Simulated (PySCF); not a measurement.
**VOF3: core binding energies at several levels of theory**

How much do the core binding energies of VOF3 (`[O]=[V]([F])([F])[F]`) depend on the level of theory, and what does each level cost?

The runs use PySCF 2.14.0, with density-fitted response routines of our own; the level of theory stands in each step. All values are computed, except where a source is named. Atoms are numbered from 0 throughout.

### 1 Starting geometry

5 atoms, charge 0, multiplicity 1; geometry from: GFN2-xTB. The atoms were then displaced at random by about 0.01 Å, so the start is not that level's minimum.

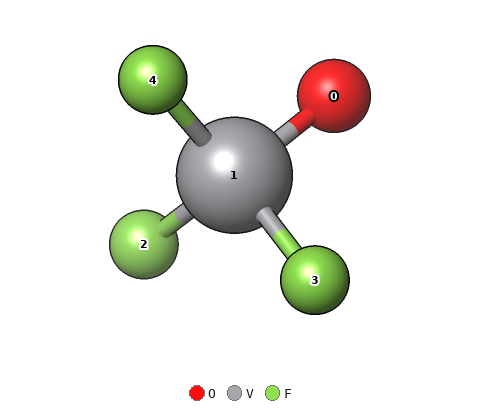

The starting geometry (oxygen red, vanadium grey, fluorine green), atoms numbered.

### 2 Optimising the geometry at PBE0-D3(BJ)/def2-SVP

What the job is given:

```
{"job": {"xc": "PBE0", "basis": "def2-SVP", "d3": "d3bj", "grid": 1, "shake": 0.01, "kind": "geom"}, "charge": 0, "multiplicity": 1}
O      0.184740    -0.244400     1.480020
V     -0.005360    -0.002010    -0.017720
F     -0.581910     1.505340    -0.232740
F      1.491520    -0.182690    -0.700240
F     -1.055410    -1.110210    -0.567200
```

The run is started by

```bash
$ OMP_NUM_THREADS=1 python probes_run.py task.json out
```

One launch serves the whole session: the jobs run in the order shown.

What it wrote:

```text
step   0  E = -1317.94388870  max force = 0.058054
step   1  E = -1317.94519632  max force = 0.041340
step   2  E = -1317.95321160  max force = 0.016478
step   3  E = -1317.95424920  max force = 0.003541
step   4  E = -1317.95431732  max force = 0.000808
step   5  E = -1317.95432007  max force = 0.000123
optimisation converged
```

It took 17 s on 1 thread of Arm Neoverse V1, shared host; peak memory 0.37 GiB.

Step by step:

```csv
step,energy from step 0 (eV),largest force component (eV/Å)
0,0.0000,2.9853
1,-0.0356,2.1258
2,-0.2537,0.8473
3,-0.2819,0.1821
4,-0.2838,0.0415
5,-0.2839,0.0063
```

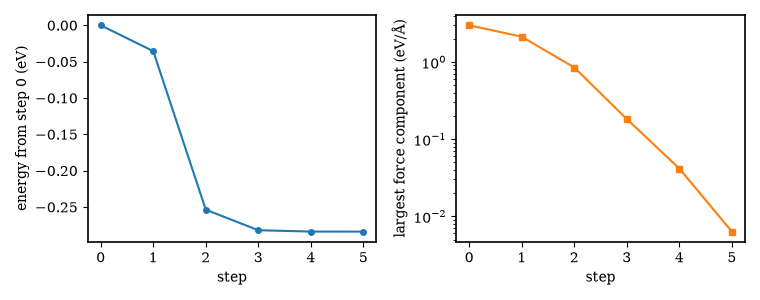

Energy and force, step by step.

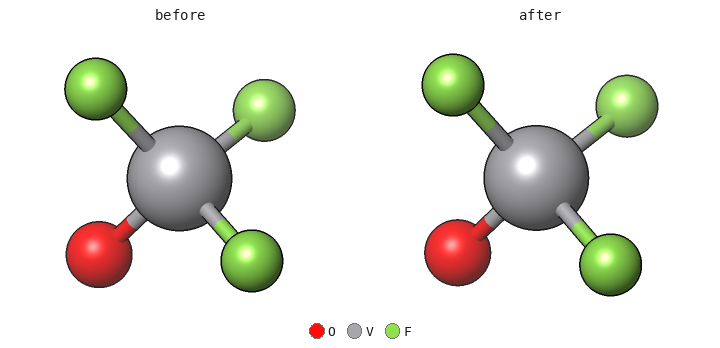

Before and after, at one scale.

Distances of close pairs at the start and the end, largest changes first:

```csv
bond,before (Å),after (Å),change (Å)
V1–F4,1.623,1.699,+0.076
V1–F2,1.628,1.699,+0.071
V1–F3,1.655,1.699,+0.044
O0–V1,1.529,1.531,+0.002
```

The next job starts from the end point, and lists it.

```
                         at the end point                value
  point group (found at 0.08 Å tolerance)                  C3v
rotational constants (GHz, main isotopes)  3.966, 3.961, 3.403
                        dipole moment (D)                 0.34
```

### 3 X-ray photoelectron lines: SCAN, X2C

What the job is given:

```
{"job": {"kind": "xps"}, "charge": 0, "multiplicity": 1}
O      0.067558    -0.131882     1.499713
V     -0.106027     0.064656    -0.009062
F     -0.720110     1.626489    -0.272242
F      1.414418    -0.118111    -0.744915
F     -1.194433    -1.110045    -0.576620
```

Level: delta-SCF UKS SCAN, pcX-2 on the ionised atom, pcseg-1 elsewhere, spin-free X2C.

What it wrote:

```text
ground state, core basis on atom 0 (O), 118 functions
  cycle   1  E = -1323.30534989  |g| = 1.53e+00
  cycle   2  E = -1308.95516592  |g| = 7.47e+00
  cycle   3  E = -1323.61442222  |g| = 6.75e-01
  cycle   4  E = -1323.62708592  |g| = 6.74e-01
  cycle   5  E = -1323.66842520  |g| = 4.33e-01
  cycle   6  E = -1323.69891266  |g| = 1.91e-01
  cycle   7  E = -1323.70439716  |g| = 6.55e-02
  cycle   8  E = -1323.70503406  |g| = 2.25e-02
  cycle   9  E = -1323.70509901  |g| = 1.15e-02
  cycle  10  E = -1323.70512145  |g| = 8.18e-04
  cycle  11  E = -1323.70512253  |g| = 2.15e-04
  E(ground) = -1323.69999353 Eh
hole in O 1s of atom 0
  cycle   1  E = -1303.02054073  |g| = 2.25e+00
  cycle   2  E = -1301.55107631  |g| = 2.86e+00
  cycle   3  E = -1302.73133384  |g| = 1.58e+00
  cycle   4  E = -1301.65831837  |g| = 2.79e+00
  cycle   5  E = -1303.22270589  |g| = 1.48e+00
  cycle   6  E = -1303.50854925  |g| = 1.08e+00
  cycle   7  E = -1303.84212756  |g| = 2.69e-01
  cycle   8  E = -1303.85519606  |g| = 1.80e-01
  cycle   9  E = -1303.86713038  |g| = 1.61e-02
  cycle  10  E = -1303.86710587  |g| = 1.78e-02
  cycle  11  E = -1303.86720436  |g| = 7.95e-03
  cycle  12  E = -1303.86722768  |g| = 2.27e-03
  cycle  13  E = -1303.86722781  |g| = 2.43e-04
  E(ion) = -1303.86345633 Eh   <S^2> = 0.7807   hole on atom = 1.000   binding energy = 539.780 eV
ground state, core basis on atom 2 (F), 118 functions
  cycle   1  E = -1323.70203740  |g| = 2.87e-01
  cycle   2  E = -1323.48346162  |g| = 1.06e+00
  cycle   3  E = -1323.69990341  |g| = 2.86e-01
  cycle   4  E = -1323.71136178  |g| = 1.17e-01
  cycle   5  E = -1323.71362142  |g| = 3.93e-02
  cycle   6  E = -1323.71370238  |g| = 3.07e-02
  cycle   7  E = -1323.71384020  |g| = 1.24e-02
  cycle   8  E = -1323.71387126  |g| = 1.44e-03
  cycle   9  E = -1323.71387178  |g| = 2.32e-04
  E(ground) = -1323.71539908 Eh
hole in F 1s of atom 2
  cycle   1  E = -1297.31219674  |g| = 2.60e+00
  cycle   2  E = -1296.58991396  |g| = 2.66e+00
  cycle   3  E = -1296.42395201  |g| = 1.87e+00
  cycle   4  E = -1295.68310239  |g| = 2.90e+00
  cycle   5  E = -1296.78481415  |g| = 2.24e+00
  cycle   6  E = -1294.84364146  |g| = 3.00e+00
  cycle   7  E = -1297.79564698  |g| = 1.20e+00
  cycle   8  E = -1297.55235150  |g| = 1.51e+00
  cycle   9  E = -1297.67149031  |g| = 1.37e+00
  cycle  10  E = -1298.05259997  |g| = 7.67e-01
  cycle  11  E = -1298.23381722  |g| = 6.54e-02
  cycle  12  E = -1298.23519969  |g| = 1.10e-02
  cycle  13  E = -1298.23523761  |g| = 3.06e-03
  cycle  14  E = -1298.23524092  |g| = 1.83e-03
  cycle  15  E = -1298.23524291  |g| = 2.98e-04
  E(ion) = -1298.24423169 Eh   <S^2> = 0.7571   hole on atom = 1.000   binding energy = 693.106 eV
```

Wall time 6.2 s (1 thread of Arm Neoverse V1, shared host); peak memory 0.37 GiB.

The holes in one table. −ε is the ground-state orbital energy:

```csv
hole,stands for,environment,ΔSCF (eV),−ε (eV),⟨S²⟩
O1s on O0,O0,oxygen bonded to V,539.78,518.8,0.781
F1s on F2,"F2, F3, F4",fluorine bonded to V,693.11,668.0,0.757
```

Each hole run stands for the others of its class of like atoms.

### 4 X-ray photoelectron lines: r2SCAN, X2C

Same as in step 3 but for these lines:

```diff
@@ -1,2 +1,2 @@
-{"job": {"kind": "xps"}, "charge": 0, "multiplicity": 1}
+{"job": {"kind": "xps", "xc": "r2SCAN"}, "charge": 0, "multiplicity": 1}
 O      0.067558    -0.131882     1.499713
```

With the program's defaults for keys left out, this is: delta-SCF UKS r2SCAN, pcX-2 on the ionised atom, pcseg-1 elsewhere, spin-free X2C.

What it wrote:

```text
ground state, core basis on atom 0 (O), 118 functions
  cycle   1  E = -1323.06139426  |g| = 1.48e+00
  cycle   2  E = -1309.16562867  |g| = 7.43e+00
  cycle   3  E = -1323.35346107  |g| = 6.42e-01
  cycle   4  E = -1323.36251559  |g| = 6.48e-01
  cycle   5  E = -1323.40245946  |g| = 4.06e-01
  cycle   6  E = -1323.43126648  |g| = 1.60e-01
  cycle   7  E = -1323.43525046  |g| = 5.10e-02
  cycle   8  E = -1323.43565489  |g| = 1.42e-02
  cycle   9  E = -1323.43568299  |g| = 7.41e-03
  cycle  10  E = -1323.43569283  |g| = 5.61e-04
  cycle  11  E = -1323.43569265  |g| = 8.79e-05
  E(ground) = -1323.43802507 Eh
hole in O 1s of atom 0
  cycle   1  E = -1302.75703691  |g| = 2.25e+00
  cycle   2  E = -1301.27483905  |g| = 2.86e+00
  cycle   3  E = -1302.49431431  |g| = 1.54e+00
  cycle   4  E = -1301.20991279  |g| = 2.89e+00
  cycle   5  E = -1302.87360236  |g| = 1.57e+00
  cycle   6  E = -1303.19815021  |g| = 1.14e+00
  cycle   7  E = -1303.56060047  |g| = 3.45e-01
  cycle   8  E = -1303.59072805  |g| = 1.71e-01
  cycle   9  E = -1303.60147373  |g| = 3.14e-02
  cycle  10  E = -1303.60180361  |g| = 1.49e-02
  cycle  11  E = -1303.60187023  |g| = 6.85e-03
  cycle  12  E = -1303.60188839  |g| = 1.06e-03
  cycle  13  E = -1303.60188902  |g| = 3.02e-04
  E(ion) = -1303.60385698 Eh   <S^2> = 0.7734   hole on atom = 1.000   binding energy = 539.715 eV
ground state, core basis on atom 2 (F), 118 functions
  cycle   1  E = -1323.44776346  |g| = 2.37e-01
  cycle   2  E = -1323.29860916  |g| = 8.86e-01
  cycle   3  E = -1323.44478484  |g| = 2.42e-01
  cycle   4  E = -1323.45213840  |g| = 1.21e-01
  cycle   5  E = -1323.45473747  |g| = 3.39e-02
  cycle   6  E = -1323.45479822  |g| = 2.66e-02
  cycle   7  E = -1323.45490336  |g| = 1.13e-02
  cycle   8  E = -1323.45492561  |g| = 1.27e-03
  cycle   9  E = -1323.45492724  |g| = 1.43e-04
  E(ground) = -1323.45630858 Eh
hole in F 1s of atom 2
  cycle   1  E = -1297.05626691  |g| = 2.60e+00
  cycle   2  E = -1296.32584325  |g| = 2.67e+00
  cycle   3  E = -1296.18324668  |g| = 1.87e+00
  cycle   4  E = -1295.50731427  |g| = 2.85e+00
  cycle   5  E = -1296.56241873  |g| = 2.22e+00
  cycle   6  E = -1294.61036320  |g| = 2.98e+00
  cycle   7  E = -1297.64456143  |g| = 1.06e+00
  cycle   8  E = -1297.49099291  |g| = 1.28e+00
  cycle   9  E = -1297.50581357  |g| = 1.26e+00
  cycle  10  E = -1297.67161377  |g| = 1.02e+00
  cycle  11  E = -1297.98697697  |g| = 5.96e-02
  cycle  12  E = -1297.98789308  |g| = 2.74e-02
  cycle  13  E = -1297.98818340  |g| = 4.98e-03
  cycle  14  E = -1297.98819335  |g| = 1.26e-03
  cycle  15  E = -1297.98819516  |g| = 3.88e-04
  E(ion) = -1297.98947588 Eh   <S^2> = 0.7562   hole on atom = 1.000   binding energy = 692.988 eV
```

It took 6.2 s on 1 thread of Arm Neoverse V1, shared host; peak memory 0.37 GiB.

Binding energies by hole, beside the orbital energy of the ground state; the difference holds orbital relaxation and, for a density functional, its self-interaction error:

```
     hole  stands for           environment  ΔSCF (eV)  −ε (eV)   ⟨S²⟩
O1s on O0          O0    oxygen bonded to V     539.72    518.4  0.773
F1s on F2  F2, F3, F4  fluorine bonded to V     692.99    668.1  0.756
```

Each hole run stands for the others of its class of like atoms.

### 5 X-ray photoelectron lines: B3LYP, X2C

Same as in step 4 but for these lines:

```diff
@@ -1,2 +1,2 @@
-{"job": {"kind": "xps", "xc": "r2SCAN"}, "charge": 0, "multiplicity": 1}
+{"job": {"kind": "xps", "xc": "B3LYP"}, "charge": 0, "multiplicity": 1}
 O      0.067558    -0.131882     1.499713
```

Level: delta-SCF UKS B3LYP, pcX-2 on the ionised atom, pcseg-1 elsewhere, spin-free X2C.

What it wrote:

```text
ground state, core basis on atom 0 (O), 118 functions
  cycle   1  E = -1323.13510644  |g| = 1.63e+00
  cycle   2  E = -1309.42758494  |g| = 7.58e+00
  cycle   3  E = -1323.55691791  |g| = 5.75e-01
  cycle   4  E = -1323.54931450  |g| = 6.25e-01
  cycle   5  E = -1323.60290400  |g| = 2.62e-01
  cycle   6  E = -1323.61329385  |g| = 1.34e-01
  cycle   7  E = -1323.61604194  |g| = 4.32e-02
  cycle   8  E = -1323.61633911  |g| = 1.02e-02
  cycle   9  E = -1323.61635574  |g| = 3.64e-03
  cycle  10  E = -1323.61635805  |g| = 4.09e-04
  E(ground) = -1323.61801691 Eh
hole in O 1s of atom 0
  cycle   1  E = -1302.93266523  |g| = 2.26e+00
  cycle   2  E = -1301.99337932  |g| = 2.57e+00
  cycle   3  E = -1303.28142657  |g| = 1.11e+00
  cycle   4  E = -1302.45674719  |g| = 2.14e+00
  cycle   5  E = -1303.70189061  |g| = 4.98e-01
  cycle   6  E = -1303.75996258  |g| = 2.36e-01
  cycle   7  E = -1303.77963901  |g| = 2.10e-02
  cycle   8  E = -1303.77978208  |g| = 8.04e-03
  cycle   9  E = -1303.77980091  |g| = 4.86e-03
  cycle  10  E = -1303.77980877  |g| = 5.90e-04
  cycle  11  E = -1303.77980990  |g| = 2.63e-04
  E(ion) = -1303.78128386 Eh   <S^2> = 0.7676   hole on atom = 1.000   binding energy = 539.785 eV
ground state, core basis on atom 2 (F), 118 functions
  cycle   1  E = -1323.63129524  |g| = 1.73e-01
  cycle   2  E = -1323.56944861  |g| = 5.96e-01
  cycle   3  E = -1323.63279243  |g| = 1.20e-01
  cycle   4  E = -1323.63474021  |g| = 5.69e-02
  cycle   5  E = -1323.63529002  |g| = 8.66e-03
  cycle   6  E = -1323.63529756  |g| = 5.45e-03
  cycle   7  E = -1323.63530395  |g| = 2.07e-03
  cycle   8  E = -1323.63530413  |g| = 3.67e-04
  E(ground) = -1323.63700302 Eh
hole in F 1s of atom 2
  cycle   1  E = -1297.24398182  |g| = 2.62e+00
  cycle   2  E = -1296.95334208  |g| = 2.39e+00
  cycle   3  E = -1297.09040210  |g| = 1.55e+00
  cycle   4  E = -1296.93608761  |g| = 2.04e+00
  cycle   5  E = -1297.87599650  |g| = 9.94e-01
  cycle   6  E = -1297.82528480  |g| = 1.03e+00
  cycle   7  E = -1298.11633319  |g| = 4.24e-01
  cycle   8  E = -1298.17031895  |g| = 1.18e-01
  cycle   9  E = -1298.17482550  |g| = 2.09e-02
  cycle  10  E = -1298.17494400  |g| = 9.00e-03
  cycle  11  E = -1298.17497296  |g| = 1.01e-03
  cycle  12  E = -1298.17497379  |g| = 1.53e-04
  E(ion) = -1298.17660502 Eh   <S^2> = 0.7547   hole on atom = 1.000   binding energy = 692.813 eV
```

Wall time 8.3 s (1 thread of Arm Neoverse V1, shared host); peak memory 0.45 GiB.

Binding energies by hole, beside the orbital energy of the ground state; the difference holds orbital relaxation and, for a density functional, its self-interaction error:

```csv
hole,stands for,environment,ΔSCF (eV),−ε (eV),⟨S²⟩
O1s on O0,O0,oxygen bonded to V,539.79,523.4,0.768
F1s on F2,"F2, F3, F4",fluorine bonded to V,692.81,673.4,0.755
```

Each hole run stands for the others of its class of like atoms.

### 6 Core holes by ΔSCF: PBE0, X2C

Same as in step 5 but for these lines:

```diff
@@ -1,2 +1,2 @@
-{"job": {"kind": "xps", "xc": "B3LYP"}, "charge": 0, "multiplicity": 1}
+{"job": {"kind": "xps", "xc": "PBE0"}, "charge": 0, "multiplicity": 1}
 O      0.067558    -0.131882     1.499713
```

With the program's defaults for keys left out, this is: delta-SCF UKS PBE0, pcX-2 on the ionised atom, pcseg-1 elsewhere, spin-free X2C.

What it wrote:

```text
ground state, core basis on atom 0 (O), 118 functions
  cycle   1  E = -1322.54772280  |g| = 1.57e+00
  cycle   2  E = -1309.88542260  |g| = 7.51e+00
  cycle   3  E = -1322.96234534  |g| = 5.08e-01
  cycle   4  E = -1322.94618640  |g| = 5.83e-01
  cycle   5  E = -1322.99782294  |g| = 1.88e-01
  cycle   6  E = -1323.00262857  |g| = 1.15e-01
  cycle   7  E = -1323.00478313  |g| = 2.78e-02
  cycle   8  E = -1323.00491428  |g| = 4.46e-03
  cycle   9  E = -1323.00491555  |g| = 1.50e-03
  cycle  10  E = -1323.00491649  |g| = 2.74e-04
  E(ground) = -1323.00607346 Eh
hole in O 1s of atom 0
  cycle   1  E = -1302.33444725  |g| = 2.26e+00
  cycle   2  E = -1301.61202800  |g| = 2.42e+00
  cycle   3  E = -1302.82795307  |g| = 9.55e-01
  cycle   4  E = -1302.20017629  |g| = 1.83e+00
  cycle   5  E = -1303.15474086  |g| = 3.09e-01
  cycle   6  E = -1303.17739112  |g| = 1.47e-01
  cycle   7  E = -1303.18527591  |g| = 1.10e-02
  cycle   8  E = -1303.18531951  |g| = 5.05e-03
  cycle   9  E = -1303.18532686  |g| = 4.08e-03
  cycle  10  E = -1303.18533409  |g| = 9.14e-04
  cycle  11  E = -1303.18533509  |g| = 2.72e-04
  E(ion) = -1303.18635419 Eh   <S^2> = 0.7714   hole on atom = 1.000   binding energy = 539.322 eV
ground state, core basis on atom 2 (F), 118 functions
  cycle   1  E = -1323.01789408  |g| = 1.98e-01
  cycle   2  E = -1322.95702305  |g| = 5.93e-01
  cycle   3  E = -1323.01954782  |g| = 1.33e-01
  cycle   4  E = -1323.02171529  |g| = 7.26e-02
  cycle   5  E = -1323.02262817  |g| = 8.52e-03
  cycle   6  E = -1323.02263436  |g| = 5.24e-03
  cycle   7  E = -1323.02263848  |g| = 2.10e-03
  cycle   8  E = -1323.02264101  |g| = 2.47e-04
  E(ground) = -1323.02391583 Eh
hole in F 1s of atom 2
  cycle   1  E = -1296.64990048  |g| = 2.62e+00
  cycle   2  E = -1296.52798673  |g| = 2.23e+00
  cycle   3  E = -1296.70287362  |g| = 1.42e+00
  cycle   4  E = -1296.65806586  |g| = 1.75e+00
  cycle   5  E = -1297.42557809  |g| = 7.15e-01
  cycle   6  E = -1297.44446292  |g| = 6.40e-01
  cycle   7  E = -1297.56922644  |g| = 2.11e-01
  cycle   8  E = -1297.58351855  |g| = 4.84e-02
  cycle   9  E = -1297.58431527  |g| = 3.22e-03
  cycle  10  E = -1297.58431778  |g| = 2.06e-03
  cycle  11  E = -1297.58431868  |g| = 2.89e-04
  E(ion) = -1297.58555653 Eh   <S^2> = 0.7552   hole on atom = 1.000   binding energy = 692.213 eV
```

It took 8 s on 1 thread of Arm Neoverse V1, shared host; peak memory 0.44 GiB.

Binding energies by hole, beside the orbital energy of the ground state; the difference holds orbital relaxation and, for a density functional, its self-interaction error:

```csv
hole,stands for,environment,ΔSCF (eV),−ε (eV),⟨S²⟩
O1s on O0,O0,oxygen bonded to V,539.32,525.6,0.771
F1s on F2,"F2, F3, F4",fluorine bonded to V,692.21,675.8,0.755
```

Each hole run stands for the others of its class of like atoms.

### 7 Core holes by ΔSCF: PBE, X2C

Same as in step 6 but for these lines:

```diff
@@ -1,2 +1,2 @@
-{"job": {"kind": "xps", "xc": "PBE0"}, "charge": 0, "multiplicity": 1}
+{"job": {"kind": "xps", "xc": "PBE"}, "charge": 0, "multiplicity": 1}
 O      0.067558    -0.131882     1.499713
```

With the program's defaults for keys left out, this is: delta-SCF UKS PBE, pcX-2 on the ionised atom, pcseg-1 elsewhere, spin-free X2C.

What it wrote:

```text
ground state, core basis on atom 0 (O), 118 functions
  cycle   1  E = -1322.75632263  |g| = 1.40e+00
  cycle   2  E = -1309.62316747  |g| = 7.35e+00
  cycle   3  E = -1322.98405174  |g| = 6.77e-01
  cycle   4  E = -1323.04366252  |g| = 4.35e-01
  cycle   5  E = -1323.06431383  |g| = 2.60e-01
  cycle   6  E = -1323.07437615  |g| = 1.34e-01
  cycle   7  E = -1323.07688765  |g| = 5.89e-02
  cycle   8  E = -1323.07744384  |g| = 1.25e-02
  cycle   9  E = -1323.07746248  |g| = 7.35e-03
  cycle  10  E = -1323.07747026  |g| = 1.06e-03
  cycle  11  E = -1323.07747263  |g| = 1.73e-04
  E(ground) = -1323.07900260 Eh
hole in O 1s of atom 0
  cycle   1  E = -1302.43693674  |g| = 2.28e+00
  cycle   2  E = -1300.44625250  |g| = 3.18e+00
  cycle   3  E = -1301.88316249  |g| = 1.73e+00
  cycle   4  E = -1300.24469660  |g| = 3.26e+00
  cycle   5  E = -1302.06802656  |g| = 2.06e+00
  cycle   6  E = -1302.28099116  |g| = 1.86e+00
  cycle   7  E = -1302.93697216  |g| = 1.06e+00
  cycle   8  E = -1303.27153146  |g| = 1.89e-01
  cycle   9  E = -1303.26737962  |g| = 2.05e-01
  cycle  10  E = -1303.28356963  |g| = 2.06e-02
  cycle  11  E = -1303.28362157  |g| = 1.60e-02
  cycle  12  E = -1303.28371871  |g| = 3.17e-03
  cycle  13  E = -1303.28372343  |g| = 1.26e-03
  cycle  14  E = -1303.28372277  |g| = 7.85e-05
  E(ion) = -1303.28504039 Eh   <S^2> = 0.7653   hole on atom = 1.000   binding energy = 538.621 eV
ground state, core basis on atom 2 (F), 118 functions
  cycle   1  E = -1323.09058464  |g| = 2.31e-01
  cycle   2  E = -1322.93888736  |g| = 8.99e-01
  cycle   3  E = -1323.08477281  |g| = 2.65e-01
  cycle   4  E = -1323.09244794  |g| = 1.50e-01
  cycle   5  E = -1323.09633697  |g| = 4.39e-02
  cycle   6  E = -1323.09641854  |g| = 3.60e-02
  cycle   7  E = -1323.09660369  |g| = 1.57e-02
  cycle   8  E = -1323.09664622  |g| = 2.11e-03
  cycle   9  E = -1323.09664696  |g| = 2.05e-04
  E(ground) = -1323.09832418 Eh
hole in F 1s of atom 2
  cycle   1  E = -1296.73406826  |g| = 2.64e+00
  cycle   2  E = -1295.66741395  |g| = 2.94e+00
  cycle   3  E = -1295.58613519  |g| = 2.01e+00
  cycle   4  E = -1294.49017718  |g| = 3.20e+00
  cycle   5  E = -1295.72468885  |g| = 2.60e+00
  cycle   6  E = -1292.71417474  |g| = 3.39e+00
  cycle   7  E = -1297.39657392  |g| = 9.48e-01
  cycle   8  E = -1297.11925406  |g| = 1.37e+00
  cycle   9  E = -1297.58187433  |g| = 5.40e-01
  cycle  10  E = -1297.65971452  |g| = 1.96e-01
  cycle  11  E = -1297.66710966  |g| = 1.20e-01
  cycle  12  E = -1297.67235693  |g| = 4.71e-03
  cycle  13  E = -1297.67236410  |g| = 1.22e-03
  cycle  14  E = -1297.67236333  |g| = 1.01e-03
  cycle  15  E = -1297.67236312  |g| = 6.04e-05
  E(ion) = -1297.67396973 Eh   <S^2> = 0.7542   hole on atom = 1.000   binding energy = 691.832 eV
```

It took 4 s on 1 thread of Arm Neoverse V1, shared host; peak memory 0.44 GiB.

Binding energies by hole, beside the orbital energy of the ground state; the difference holds orbital relaxation and, for a density functional, its self-interaction error:

```
     hole  stands for           environment  ΔSCF (eV)  −ε (eV)   ⟨S²⟩
O1s on O0          O0    oxygen bonded to V     538.62    512.6  0.765
F1s on F2  F2, F3, F4  fluorine bonded to V     691.83    661.7  0.754
```

Each hole run stands for the others of its class of like atoms.

[end of part 1 of 3]
